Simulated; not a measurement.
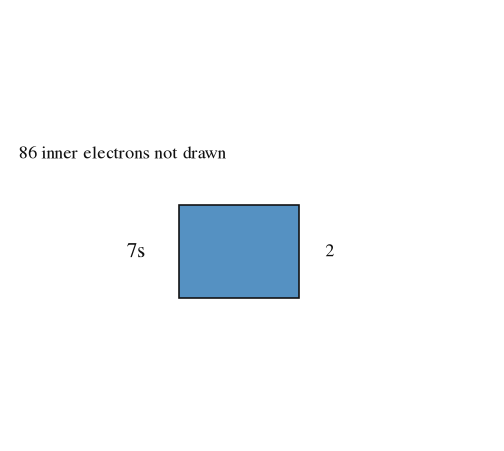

The outer shells as the input fills them: a box for each of the 2l + 1 orbitals, shaded by the share of the shell that is filled, with the electron count at the right.

## Run report: Ra, atomic calculation

A free Ra atom in the configuration [Rn] 7s2. Computed at this level: Dirac Kohn-Sham, PBE, spin-unpolarised, spherical densities, finite nucleus (the in-house radial solver).

## The program's output
```
1s1/2   1   2.0000       -3818.25523760
2s1/2   1   2.0000        -701.04434549
2p1/2   1   2.0000        -675.50895768
2p3/2   1   4.0000        -562.50653996
3s1/2   1   2.0000        -173.86284505
3p1/2   1   2.0000        -162.15609755
3p3/2   1   4.0000        -136.43445083
3d3/2   1   4.0000        -117.40256416
3d5/2   1   6.0000        -112.06781085
4s1/2   1   2.0000         -42.64068374
4p1/2   1   2.0000         -37.41916846
4p3/2   1   4.0000         -30.87154222
4d3/2   1   4.0000         -22.41749244
4d5/2   1   6.0000         -21.20100432
4f5/2   1   6.0000         -10.13614198
4f7/2   1   8.0000          -9.83369216
5s1/2   1   2.0000          -8.85755567
5p1/2   1   2.0000          -6.91341503
5p3/2   1   4.0000          -5.47796077
5d3/2   1   4.0000          -2.64982373
5d5/2   1   6.0000          -2.44600155
6s1/2   1   2.0000          -1.27495014
6p1/2   1   2.0000          -0.76147960
6p3/2   1   4.0000          -0.55494276
7s1/2   1   2.0000          -0.12050203
Etot -25038.72165434278
Ekin 29959.809676240217
Encl -64007.5106501591
Eh 9450.50303594328
Exc -441.5237163671782
err 9.56732417480969e-10
it 15
```

## The input
```
Z 88
configuration [Rn] 7s2
relativity Dirac
functional pbe,pbe
spin unpolarised
j_filling energy
nucleus finite rms 5.7211 fm
c 137.035999084
mesh_step 0.05
max_iterations 51
```

Energies in input and log are in hartree, lengths in bohr (the nuclear radius in fm).

Launched within a batch (the task file carries these settings):
```bash
python <driver script> task.json out
```

## Outcome

| quantity | value |
| --- | --- |
| outcome | converged |
| total energy | −25038.7217 hartree |
| kinetic energy | 29959.8097 hartree |
| electron–nucleus energy | −64007.5107 hartree |
| Hartree energy | 9450.5030 hartree |
| exchange–correlation energy | −441.523716 hartree |
| radius at density 0.001 e/bohr³ | 5.52 bohr |
| SCF iterations | 15 |
| hardware | 1 thread of Arm Neoverse N1, 69 GiB of memory available, shared host |

## What is odd here

A numerical setting was moved from its usual value: mesh step h = 0.05. The program ran to the end. Its total energy differs from that of the same run with the usual input (−25038.72200 hartree) by +0.00035 hartree, a small shift.

Cost: of two timed runs behind this, the shorter took 0.06 s of wall time and the longer 0.24 s, on one thread of Arm Neoverse N1. The machines were shared, so the times are rough.
